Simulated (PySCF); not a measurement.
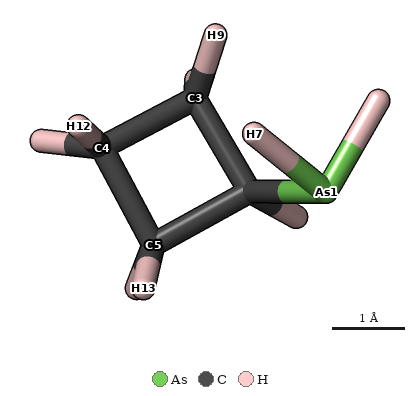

Fig. 1: The input geometry (stick view, seen at a tilt; atoms are numbered from 1 in the order of the input). Bond lengths as drawn: As–C 1.99 Å, As–H 1.50 Å, C–C 1.53 to 1.54 Å and C–H 1.09 to 1.10 Å.

# Geometry relaxation, with input and output: C$_{4}$H$_{9}$As

C$_{4}$H$_{9}$As, SMILES [AsH2]C1CCC1, computed with PBE0-D3(BJ)/def2-SVP geometry optimisation, gas phase (PySCF 2.14.0).

## The program's output
```
step   0  E = -2392.83417477  max force = 0.009593
step   1  E = -2392.83593684  max force = 0.003769
step   2  E = -2392.83602690  max force = 0.000318
step   3  E = -2392.83603437  max force = 0.000212
optimisation converged
```

## Trajectory as extended XYZ (Å, eV, eV/Å), 4 frames, from step=0 to step=3
```
14
Properties=species:S:1:pos:R:3:forces:R:3 step=0 energy=-65112.33441
As    1.9448   -1.1571   -0.3882   -0.3231  -0.1279  -0.4841
C     0.2977   -0.1285   -0.8211    0.1650  -0.0299  -0.0874
C     0.0072    1.0920    0.0664    0.0632  -0.1755   0.2167
C    -1.0853    0.2876    0.7810   -0.0209   0.0336  -0.1496
C    -0.9974   -0.7854   -0.3114    0.2042  -0.0710   0.2933
H     2.8298    0.0597   -0.4209    0.3489   0.2956  -0.1432
H     1.7978   -0.9819    1.0978   -0.1433  -0.0705   0.4933
H     0.3041    0.0813   -1.8961    0.1793  -0.0595  -0.2079
H     0.8283    1.4379    0.6968    0.2345   0.2043   0.1124
H    -0.3878    1.9412   -0.4911   -0.1019   0.2947  -0.2333
H    -2.0492    0.7815    0.8895   -0.3480   0.1558   0.1307
H    -0.7655   -0.0809    1.7553    0.0525  -0.0924   0.3345
H    -0.9067   -1.8141    0.0456   -0.0876  -0.3357   0.0127
H    -1.8187   -0.7340   -1.0260   -0.2228  -0.0216  -0.2881
14
Properties=species:S:1:pos:R:3:forces:R:3 step=1 energy=-65112.38236
As    1.8999   -1.1118   -0.4565    0.0945   0.1660   0.1938
C     0.2758   -0.0686   -0.8731    0.0115   0.0118  -0.0728
C    -0.0313    1.1600    0.0091    0.0323   0.0840  -0.0138
C    -1.1197    0.3464    0.7333   -0.0584   0.0152   0.0867
C    -1.0239   -0.7331   -0.3604   -0.0538  -0.0597  -0.0386
H     2.8583    0.0901   -0.5062   -0.0936  -0.1445  -0.0063
H     1.7453   -0.9803    1.0694    0.0163  -0.0353  -0.1727
H     0.3112    0.1209   -1.9581    0.0063  -0.0107   0.0246
H     0.7937    1.5492    0.6249   -0.0085   0.0127  -0.0079
H    -0.4432    1.9989   -0.5763    0.0053  -0.0393   0.0120
H    -2.0978    0.8341    0.8617    0.0175  -0.0129   0.0048
H    -0.7913   -0.0192    1.7183   -0.0034   0.0071  -0.0226
H    -0.9573   -1.7796   -0.0211   -0.0040   0.0013  -0.0134
H    -1.8413   -0.6734   -1.0975    0.0380   0.0043   0.0261
14
Properties=species:S:1:pos:R:3:forces:R:3 step=2 energy=-65112.38481
As    1.9017   -1.1106   -0.4530   -0.0164   0.0036   0.0037
C     0.2772   -0.0660   -0.8724    0.0031   0.0104  -0.0068
C    -0.0341    1.1644    0.0082    0.0132  -0.0014   0.0059
C    -1.1211    0.3474    0.7351   -0.0107   0.0055   0.0038
C    -1.0228   -0.7330   -0.3603    0.0049  -0.0129   0.0064
H     2.8606    0.0775   -0.5024    0.0086   0.0049  -0.0067
H     1.7482   -0.9873    1.0628   -0.0056  -0.0074   0.0078
H     0.3137    0.1218   -1.9569    0.0074  -0.0057   0.0017
H     0.7889    1.5592    0.6227   -0.0026   0.0091  -0.0029
H    -0.4494    1.9987   -0.5793   -0.0104  -0.0110  -0.0056
H    -2.1000    0.8318    0.8639    0.0006  -0.0008   0.0033
H    -0.7911   -0.0165    1.7193    0.0084  -0.0038  -0.0057
H    -0.9547   -1.7798   -0.0228   -0.0034  -0.0010  -0.0046
H    -1.8383   -0.6738   -1.0975    0.0028   0.0106  -0.0003
14
Properties=species:S:1:pos:R:3:forces:R:3 step=3 energy=-65112.38501
As    1.9004   -1.1106   -0.4506   -0.0086  -0.0063  -0.0027
C     0.2779   -0.0652   -0.8725   -0.0028   0.0109  -0.0035
C    -0.0351    1.1656    0.0067    0.0094  -0.0088   0.0099
C    -1.1198    0.3471    0.7356   -0.0073   0.0052  -0.0057
C    -1.0220   -0.7327   -0.3607    0.0069  -0.0070   0.0096
H     2.8620    0.0754   -0.4999    0.0059   0.0057   0.0003
H     1.7439   -0.9899    1.0649   -0.0019  -0.0007   0.0084
H     0.3155    0.1214   -1.9570    0.0075  -0.0045  -0.0022
H     0.7872    1.5640    0.6200   -0.0013   0.0091  -0.0039
H    -0.4537    1.9972   -0.5820   -0.0099  -0.0064  -0.0063
H    -2.0992    0.8301    0.8661   -0.0004  -0.0002   0.0059
H    -0.7873   -0.0170    1.7188    0.0080  -0.0041  -0.0036
H    -0.9538   -1.7799   -0.0245   -0.0050  -0.0021  -0.0041
H    -1.8375   -0.6720   -1.0976   -0.0007   0.0092  -0.0021
```

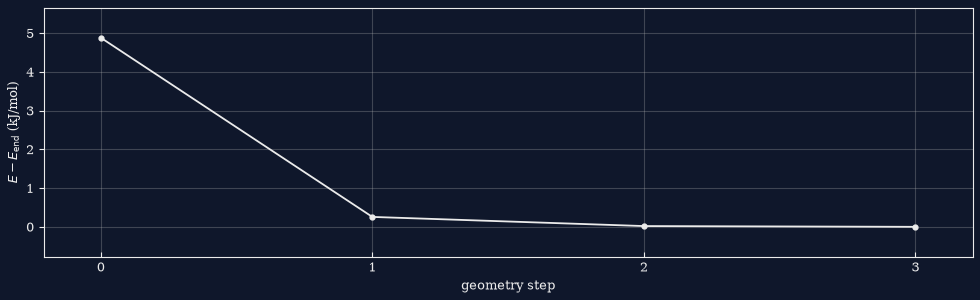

Fig. 2: Progress of the relaxation, step by step (steps are counted from 0).

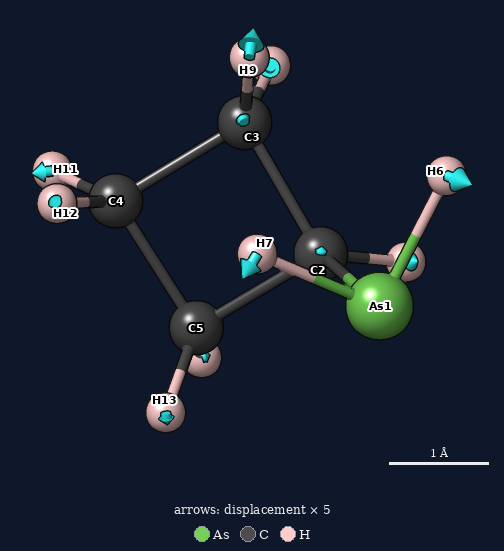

Fig. 3: The starting structure with the displacements as teal arrows, magnified 5 times (ball-and-stick view, seen at a tilt). The two geometries are laid on each other by the best rigid fit. H9 moves most after the best rigid fit: 0.077 Å. Largest moves by element: H 0.077 Å, C 0.026 Å, As 0.015 Å. Among the contacts that change: As1–H6 1.505 → 1.528 Å, As1–C2 1.990 → 1.976 Å, C3–H10 1.090 → 1.102 Å, C2–C5 1.539 → 1.548 Å. Among the angles that change: H6–As1–H7 89.1° → 92.0°, As1–C2–H8 107.9° → 105.8°, C2–As1–H6 93.7° → 95.7°. After 3 geometry steps the energy has fallen by 4.88 kJ/mol. Largest force component: 0.49 eV/Å at the start, 0.011 eV/Å at the end. (Atoms are counted from 1 in the order of the input.)

This output came from the following input.

## Input
```
{"job": {"xc": "PBE0", "basis": "def2-SVP", "d3": "d3bj", "grid": 1, "kind": "geom"}, "charge": 0, "multiplicity": 1}
As     1.944842    -1.157074    -0.388187
C      0.297732    -0.128465    -0.821082
C      0.007216     1.092054     0.066424
C     -1.085323     0.287611     0.781018
C     -0.997392    -0.785365    -0.311381
H      2.829820     0.059666    -0.420859
H      1.797831    -0.981880     1.097852
H      0.304117     0.081291    -1.896085
H      0.828328     1.437934     0.696806
H     -0.387851     1.941177    -0.491123
H     -2.049178     0.781547     0.889498
H     -0.765457    -0.080882     1.755306
H     -0.906685    -1.814128     0.045628
H     -1.818679    -0.733959    -1.025981
```

The first line tells a small driver script what to run in PySCF; the rest is the geometry in Å.

Command:
```bash
OMP_NUM_THREADS=1 python <driver script> task.json out
```

## Key numbers

```json
{"quantity": "outcome", "value": "converged"}
{"quantity": "total energy", "value": "−2392.836034 hartree"}
{"quantity": "dipole moment", "value": "1.17 D"}
{"quantity": "point group", "value": "C1"}
{"quantity": "hardware", "value": "1 CPU thread, shared host"}
{"quantity": "wall time", "value": "19 s"}
{"quantity": "peak memory", "value": "0.57 GiB"}
```

Hardware: one thread of Arm Neoverse V2. The machine was shared with other jobs.
